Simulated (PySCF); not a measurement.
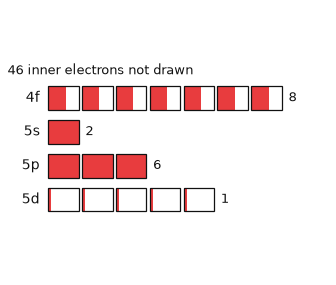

*The outer shells of the nominal configuration: a box for each of the 2l + 1 orbitals, shaded by the share of the shell that is filled, with the electron count at the right.*

## Gd⁺: atomic calculation

System: Gd⁺, configuration 1s2 2s2 2p6 3s2 3p6 3d10 4s2 4p6 4d10 4f8 5s2 5p6 5d1, multiplicity 8.
Method: unrestricted LC-wPBE, cc-pVDZ-X2C, spin-free X2C-1e, Gaussian nucleus (PySCF).

## Input
```python
from pyscf import gto, scf, dft, mp, cc
import basis_set_exchange as bse
mol = gto.M(atom="Gd 0 0 0", charge=1, spin=7, symmetry="D2h",
            basis=gto.basis.parse(bse.get_basis("cc-pVDZ-X2C", elements=["Gd"], fmt="nwchem")),
            nucmod="G")
mf = dft.UKS(mol, xc="LC_WPBE").sfx2c1e()
mf.irrep_nelec = {'Ag': (10, 9), 'B1g': (2, 2), 'B2g': (2, 2), 'B3g': (2, 2), 'Au': (1, 0), 'B1u': (6, 4), 'B2u': (6, 5), 'B3u': (6, 4)}
mf.kernel()
```

The script is an equivalent of what the driver set up; the driver started from orbitals of its own, so the log can be shorter than this script's would be, and it computed the properties (radii, ⟨L²⟩, response) afterwards. It held the occupations shell by shell, which the script's counts by irreducible representation don't always enforce.

Hardware: 1 CPU thread, shared host.

## Log (extracts)
```
damping factor = 0
level_shift factor = 0
DIIS = <class 'pyscf.scf.diis.CDIIS'>
diis_start_cycle = 1
diis_space = 10
diis_damp = 0
SCF conv_tol = 1e-09
SCF conv_tol_grad = None
number electrons alpha = 35  beta = 28
XC functionals = LC_WPBE
    O. A. Vydrov and G. E. Scuseria.,  J. Chem. Phys. 125, 234109 (2006)
cycle= 1 E= -11270.0834298121  delta_E= -0.0124  |g|= 0.255  |ddm|= 0.306
cycle= 2 E= -11270.0738700391  delta_E= 0.00956  |g|= 0.358  |ddm|= 0.335
cycle= 3 E= -11270.0919479272  delta_E= -0.0181  |g|= 0.0231  |ddm|= 0.183
cycle= 4 E= -11270.0921028056  delta_E= -0.000155  |g|= 0.00262  |ddm|= 0.0358
cycle= 5 E= -11270.0921691589  delta_E= -6.64e-05  |g|= 0.00288  |ddm|= 0.0258
cycle= 6 E= -11270.0921048288  delta_E= 6.43e-05  |g|= 0.00228  |ddm|= 0.0253
cycle= 7 E= -11270.0920191956  delta_E= 8.56e-05  |g|= 0.000399  |ddm|= 0.0732
cycle= 8 E= -11270.0920188095  delta_E= 3.86e-07  |g|= 9.23e-05  |ddm|= 0.00771
cycle= 9 E= -11270.092018825  delta_E= -1.55e-08  |g|= 2.94e-05  |ddm|= 0.00143
cycle= 10 E= -11270.0920188265  delta_E= -1.5e-09  |g|= 4.14e-06  |ddm|= 0.000308
cycle= 11 E= -11270.0920188265  delta_E= -1.46e-11  |g|= 6.71e-07  |ddm|= 2.02e-05
converged SCF energy = -11270.0920188265  <S^2> = 15.755155  2S+1 = 8.0012887
```

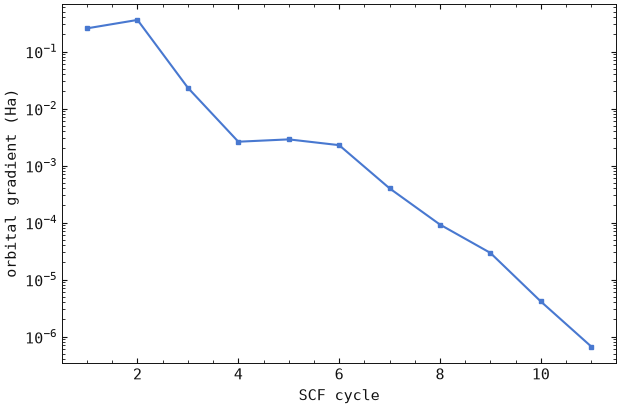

*Convergence: orbital gradient against the SCF cycle.*

The residual falls almost steadily, with no more than small rises or pauses. It goes from 0.26 to 6.7×10⁻⁷ in 11 steps.

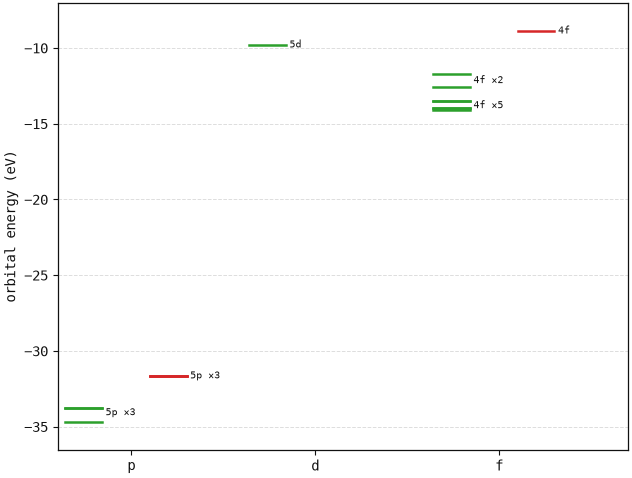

*Orbital energies of the mean field, from the top down to −34.7 eV, by angular momentum, α spin at the left of each column and β at the right; ×n counts the orbitals under one label.*

The highest filled orbital is 4f β at −8.86 eV, the lowest empty one s α at −5.05 eV.

## Summary

- outcome: converged
- total energy: −11270.0920 hartree
- ⟨S²⟩: 15.755
- ⟨L²⟩: 18.05
- SCF iterations: 11
- CPU time: 8.7 s (integrals apart)

## Remarks

This is not the ground configuration of the species. ⟨L²⟩ departs from that of the intended term, so the determinant mixes terms.
